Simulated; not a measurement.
C3H6F2: several calculations on one system

Part 1: Relaxation

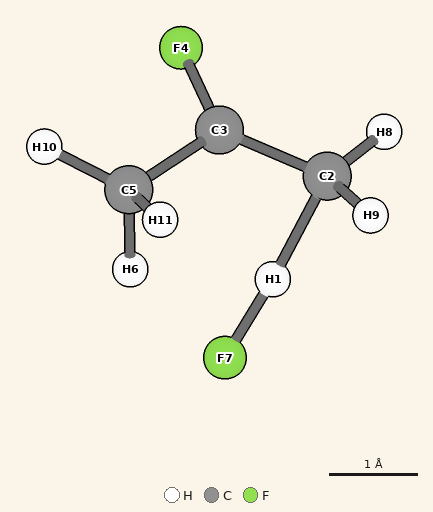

This is the input geometry for a relaxation of C₃H₆F₂ (started from a transition state, displaced along its imaginary mode). Style: ball-and-stick. Shown at a tilt.

The calculation used an electronic-structure code, RKS PBE0-D4/def2-TZVP.

Input
```yaml
crystal:
  periodic: [false, false, false]
  atoms:
    - {symbol: H, position_ang: [-1.175409, -0.565602, -0.005281]}
    - {symbol: C, position_ang: [-0.062379, -1.031321, -0.705333]}
    - {symbol: C, position_ang: [0.496398, 0.191282, -0.547777]}
    - {symbol: F, position_ang: [0.614726, 0.980318, -1.587737]}
    - {symbol: C, position_ang: [0.589865, 0.859242, 0.748563]}
    - {symbol: H, position_ang: [-0.510992, 0.823624, 0.922136]}
    - {symbol: F, position_ang: [-1.940800, -0.168637, 0.625406]}
    - {symbol: H, position_ang: [-0.220952, -1.382822, -1.722146]}
    - {symbol: H, position_ang: [0.206755, -1.793202, 0.024582]}
    - {symbol: H, position_ang: [0.986847, 1.865195, 0.725535]}
    - {symbol: H, position_ang: [1.015842, 0.221825, 1.522053]}
basis:
  gaussian: {orbitals: def2-TZVP}
hamiltonian: {xc: pbe0, dispersion: d4}
relax: {f_tol: 0.005, max_steps: 200}
```

Run as
```bash
dft run in.yaml --threads 4 --pin off --events-out ev --progress --plain --max-ram 9574MiB
```

Where does the relaxation end?

After 18 accepted moves (20 points after the start) the energy has fallen by 1.174 eV. Largest force component: 2.2 eV/Å at the start, 0.0046 eV/Å at the end. The line search rejected the trial steps at points 6, 15 of the run, counted from 0. H6 moves most after the best rigid fit: 0.85 Å. Largest moves by element: H 0.85 Å, F 0.67 Å, C 0.31 Å. Some distances before and after: H1–C2 1.395 → 2.087 Å, H1–F7 1.068 → 0.935 Å, C3–F4 1.311 → 1.339 Å, C2–C3 1.353 → 1.328 Å. Among the angles between lasting bonds that change: C3–C5–H6 93.5° → 110.0°, C2–C3–C5 122.9° → 128.6°, C3–C5–H10 115.4° → 109.9°. The run took 29 s on 4 threads of Oxide Virtual Turin-like, on a shared host.

Final geometry:

```xyz
11

H    -1.6529   -0.6711    0.0272
C     0.2405   -1.0682   -0.7567
C     0.3670    0.2327   -0.5221
F     0.2061    1.0960   -1.5335
C     0.6594    0.9145    0.7576
H    -0.1578    1.5935    1.0136
F    -2.4548   -0.5871    0.5004
H     0.0350   -1.4350   -1.7537
H     0.4019   -1.7772    0.0436
H     1.5706    1.5104    0.6619
H     0.7847    0.1915    1.5616
```

After the run, drawn alike:

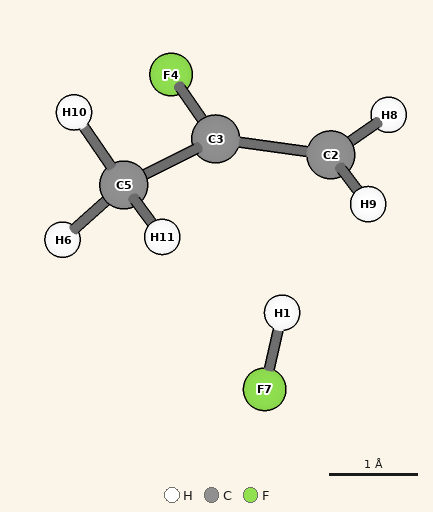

Part 2: Reaction

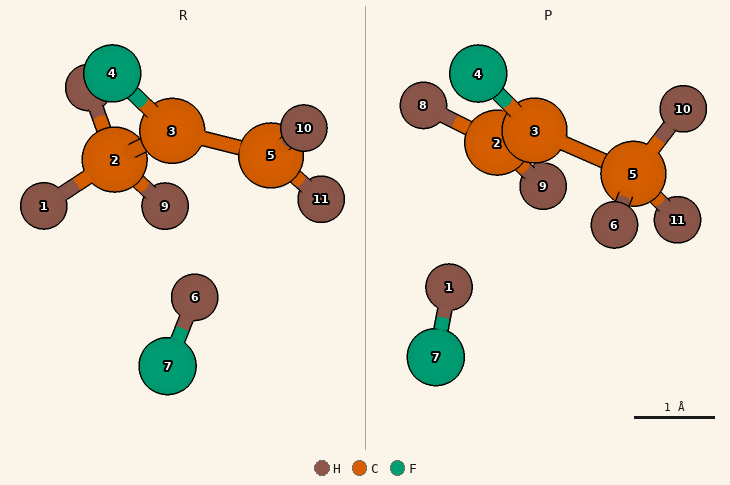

Reactant (R) and product (P) of one elementary step of C3H6F2. The picture is a ball-and-stick view, seen from a free direction.

Stationary points at PBE0-D4/def2-TZVP, single-point energies with B2PLYP, SPW92 (LDA), BHLYP-D4, PBE-QIDH (def2-TZVPP where no basis is named). The energies are electronic, without zero-point or thermal terms, and both ends are the minima reached downhill from the saddle, with any fragments still in contact.

R:
```xyz
11

H    -1.1263   -1.1211   -1.0320
C    -0.0646   -1.1151   -0.7725
C     0.3791    0.2684   -0.4951
F     0.1989    1.0805   -1.5449
C     0.8943    0.7636    0.6241
H    -1.1321    0.7919    1.1293
F    -1.9985    0.6916    1.4658
H     0.4891   -1.5199   -1.6234
H     0.0919   -1.7532    0.0955
H     1.1905    1.8023    0.6867
H     1.0775    0.1109    1.4664
```

P:
```xyz
11

H    -1.6527   -0.6715    0.0299
C     0.2400   -1.0692   -0.7554
C     0.3664    0.2320   -0.5228
F     0.2042    1.0938   -1.5353
C     0.6599    0.9158    0.7556
H    -0.1572    1.5950    1.0115
F    -2.4541   -0.5871    0.5038
H     0.0336   -1.4375   -1.7516
H     0.4025   -1.7770    0.0457
H     1.5709    1.5117    0.6581
H     0.7863    0.1940    1.5605
```

Question: What is the transition state like, and how high is the barrier?

Answer: From R over the saddle to P, bonds form: H1–F7 (3.21 → 1.39 → 0.93 Å), C5–H6 (2.09 → 1.25 → 1.09 Å). Bonds break: H1–C2 (1.09 → 1.25 → 2.09 Å), H6–F7 (0.93 → 1.39 → 3.21 Å). The saddle has one imaginary mode, 1626i cm⁻¹. With B2PLYP the barrier is 47.3 kcal/mol from R and 47.3 kcal/mol from P, and P lies 0.0 kcal/mol above R.

```tsv
level	barrier from R (kcal/mol)	barrier from P (kcal/mol)	P less R (kcal/mol)
B2PLYP	47.3	47.3	0.0
SPW92 (LDA)	27.9	27.9	0.0
BHLYP-D4	51.9	51.9	0.0
PBE-QIDH	48.0	48.0	0.0
```

Saddle geometry:

```xyz
11

H    -1.1244   -0.6594   -0.1348
C    -0.0802   -1.0503   -0.7040
C     0.5056    0.2171   -0.5282
F     0.6135    0.9775   -1.5898
C     0.5975    0.8494    0.7257
H    -0.6349    0.7128    0.8977
F    -1.8586    0.0621    0.7987
H    -0.1992   -1.3904   -1.7262
H     0.2470   -1.8072    0.0047
H     0.9639    1.8695    0.7269
H     0.9697    0.2187    1.5292
```

The saddle point in the same view, with dashed sticks for the bonds that form or break:

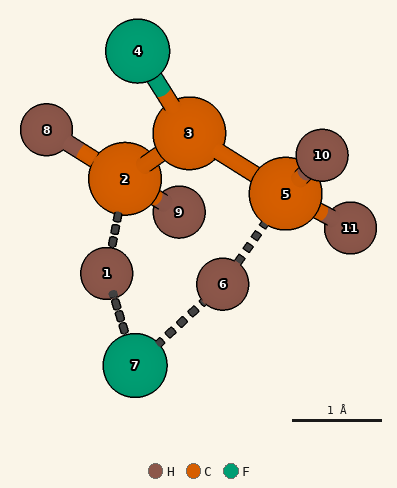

Part 3: Reaction

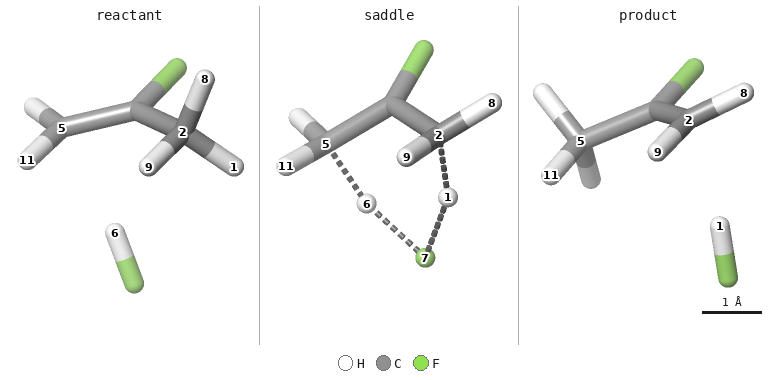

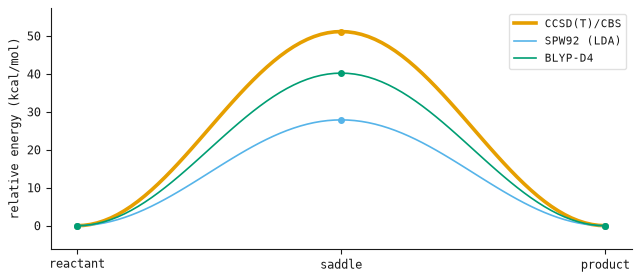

A reaction step of C3H6F2, with its energy diagram. The picture is a stick view, seen from a free direction. Dashed sticks mark bonds that form or break.

Stationary points at PBE0-D4/def2-TZVP, single-point energies with CCSD(T)/CBS, SPW92 (LDA), BLYP-D4 (def2-TZVPP where no basis is named). The energies are electronic, without zero-point or thermal terms, and both ends are the minima reached downhill from the saddle, with any fragments still in contact. CCSD(T)/CBS stands for a frozen-core estimate: MP2 correlation extrapolated from def2-TZVPP and def2-QZVPP, CCSD(T) minus MP2 from the smaller set.

> What happens, and what does it cost?

From the reactant over the saddle to the product, bonds form: F–H (3.21 → 1.39 → 0.93 Å), C–H (2.09 → 1.25 → 1.09 Å). Bonds break: C–H (1.09 → 1.25 → 2.09 Å), F–H (0.93 → 1.39 → 3.21 Å). The saddle has one imaginary mode, 1626i cm⁻¹. With CCSD(T)/CBS the barrier is 51.2 kcal/mol from the reactant and 51.2 kcal/mol from the product, and the product lies 0.0 kcal/mol above the reactant.

| level | barrier from the reactant (kcal/mol) | barrier from the product (kcal/mol) | the product less the reactant (kcal/mol) |
| --- | --- | --- | --- |
| CCSD(T)/CBS | 51.2 | 51.2 | 0.0 |
| SPW92 (LDA) | 27.9 | 27.9 | 0.0 |
| BLYP-D4 | 40.2 | 40.2 | 0.0 |

Against CCSD(T)/CBS, BLYP-D4 comes closest on the barrier from the reactant (−11.0 kcal/mol) and SPW92 (LDA) misses most (−23.3 kcal/mol).
